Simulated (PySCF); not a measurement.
# C$_{6}$H$_{10}$O$_{3}$Si: what the fields show

```xyz
20

C    -3.0845    1.6178   -1.5344
C    -2.3720    0.6965   -1.2517
C    -1.5264   -0.3959   -0.9001
C    -1.9978   -1.4274    0.1011
C    -0.9288   -0.4610    0.4858
O     0.3595   -0.9360    0.6304
Si    1.7318   -0.0640    0.5245
C     2.1397    0.5731   -1.2138
O     2.9209   -1.0872    0.9490
O     1.5419    1.1688    1.5840
H    -3.7051    2.4225   -1.7928
H    -0.8937   -0.7547   -1.7030
H    -2.9773   -1.3037    0.5367
H    -1.7061   -2.4512   -0.0734
H    -1.1704    0.3431    1.1722
H     1.3843    1.2695   -1.5678
H     2.2012   -0.2411   -1.9285
H     3.0953    1.0872   -1.2301
H     2.7261   -1.8238    1.5228
H     2.2564    1.7781    1.7442
```

Geometry: GFN2-xTB.

The calculation used PySCF, PBE0/pcSseg-1, SCF density, gas phase, non-relativistic.

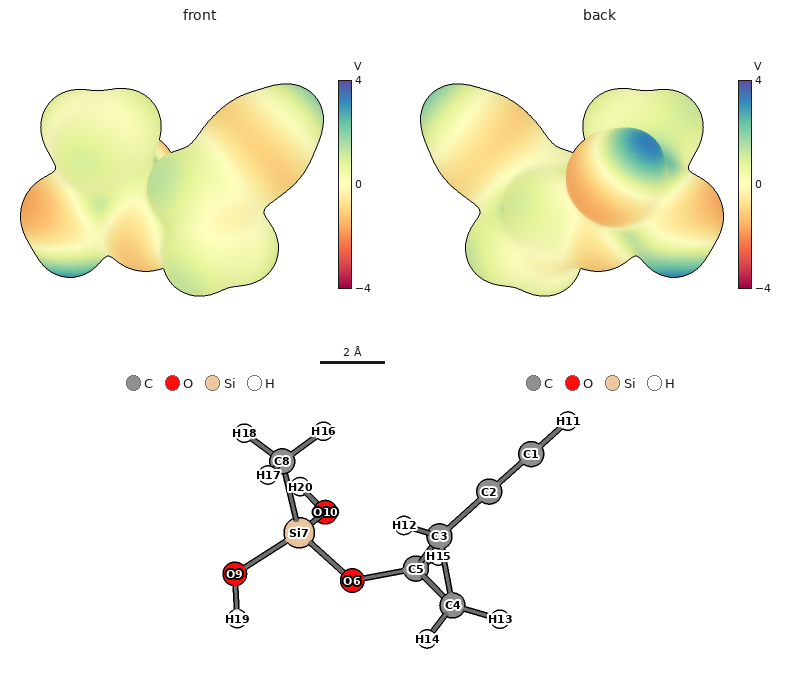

Figure 1. The molecular electrostatic potential painted on the density surface at 0.004 e/bohr³, seen from the front and from behind; red is negative and blue positive. The bare structure is drawn below in the same view.

Q: Which sites attract a positive test charge, and which a negative one?

A: A positive charge is drawn to the negative regions and a negative charge to the positive ones. The most negative region (about −1.6 V) lies over O9 and O10, the most positive (about +3.2 V) over H19 and H20.

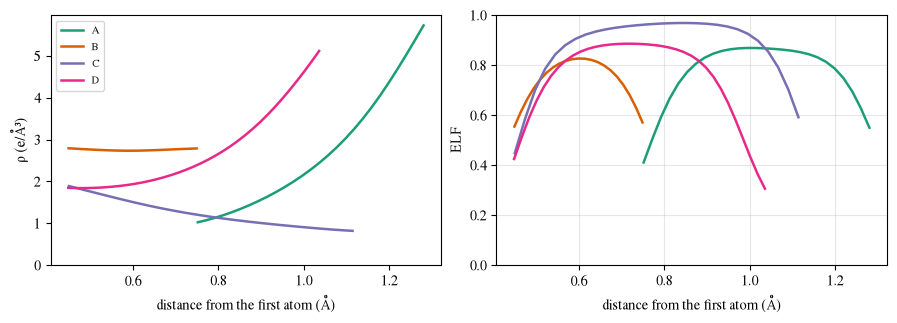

Figure 2. Electron density and electron localisation function along straight lines between neighbouring atoms. The curves leave out the atomic cores.

Q: Which curve belongs to which contact (C–C, C–O, C–Si and Si–O)? The first atom named is at distance zero.

A: Curve A: Si–O (1.63 Å): ρ at the midpoint is about 1.2 e/Å³; the ELF peaks at about 0.85 between the atoms: a polar covalent bond. Curve B: C–C (1.20 Å): ρ at the midpoint is about 2.7 e/Å³; the ELF peaks at about 0.85 between the atoms (a short, multiple covalent bond). Curve C: C–Si (1.90 Å): ρ is about 0.96 e/Å³ halfway; the ELF peaks at about 0.95 between the atoms; a covalent bond. Curve D: C–O (1.38 Å): ρ at the midpoint is about 2.2 e/Å³, with its minimum of 1.8 e/Å³ about 0.5 Å from C; the ELF peaks at about 0.90 between the atoms; a polar covalent bond.

The PBE0/pcSseg-1 NMR shielding run behind this (20 atoms in its input) took 93 s of wall time on one thread of Arm Neoverse V1, with a peak memory of 1 GiB. The host was shared with other jobs.
